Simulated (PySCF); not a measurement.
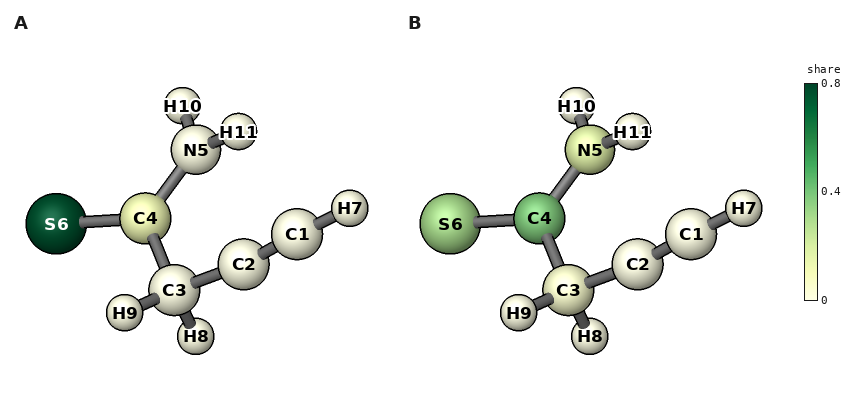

Each panel colours the atoms by their Löwdin share in one orbital (up to four of the largest shares; other atoms are shown as zero). Geometry: a frame of a GFN2-xTB molecular-dynamics simulation, not a minimum. Method: PBE0/def2-SVPD (PySCF 2.14.0).

The panels show the HOMO, LUMO, in some order. Which is which?

A: HOMO, −6.28 eV; S6 0.77, C4 0.12
B: LUMO, −1.32 eV; C4 0.38, S6 0.31, N5 0.17, C3 0.05

Timing: the TDDFT PBE0/def2-SVPD run behind this (11 atoms in its input) took 15 s of wall time on one thread of Intel Xeon Platinum 8488C, with a peak memory of 0.71 GiB. The host was shared with other jobs.
